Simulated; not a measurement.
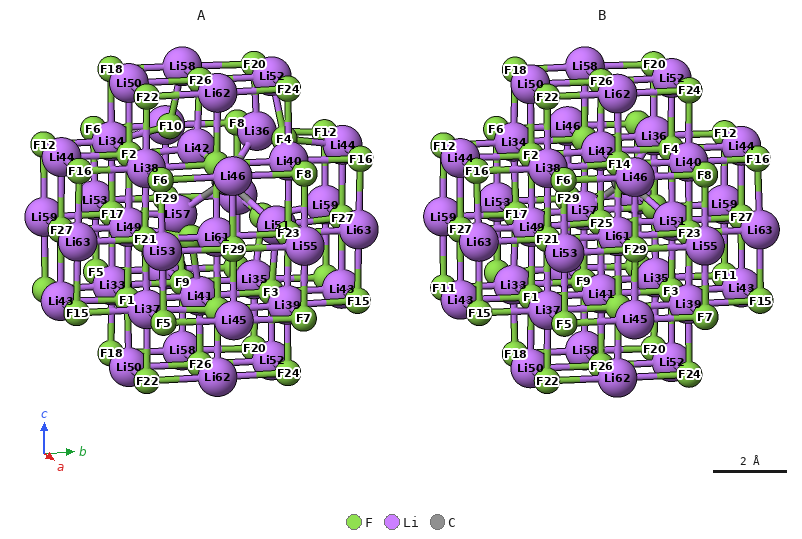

Two geometries of a defect cell of composition F$_{32}$Li$_{32}$C (cell charge −1), drawn at one scale. One is the start of a relaxation, the other its converged end. The picture is a ball-and-stick view of the atoms within 5.0 Å of the atom that moves most (axes of the cell of the calculation (origin shifted)), seen slightly off an axis.

These are results of an electronic-structure code, DFT, PBEsol, PAW, plane waves, not measurements. Settings: plane-wave cutoff 420 eV; k-point mesh 1 × 1 × 1; mesh shifted by (0.25, 0.25, 0.25); collinear spin; atoms relaxed in a fixed cell; force threshold 0.03 eV/Å; at most 80 steps.

### Which geometry has the lower energy?

Structure A is the relaxed one. The atom that moves furthest is an F atom (0.58 Å along [1 −1 −1]). Largest moves by element: F 0.58 Å, Li 0.22 Å, C 0.04 Å. The cell stays as it was. Among the contacts that change: C–F 1.698 → 2.290 Å, C–F 1.714 → 2.304 Å, C–F 1.767 → 2.305 Å, F–Li 1.997 → 2.481 Å. Bond angles that change, for instance: Li–F–Li 89.5° → 108.2°, Li–F–Li 89.3° → 107.0°, Li–F–Li 90.4° → 107.0°. After 5 geometry steps the energy has fallen by 9.389 eV per cell of the calculation. Largest force component: 5.4 eV/Å at the start, 0.0037 eV/Å at the end. The run took 43 s on 7 threads of Arm Neoverse-V2, peak memory 1.6 GiB.

Limits of the set-up: the periodic images lie only 8.0 Å apart, so the values are limited by the cell's size; the cell is charged, on a uniform background, and energies carry no finite-size correction.
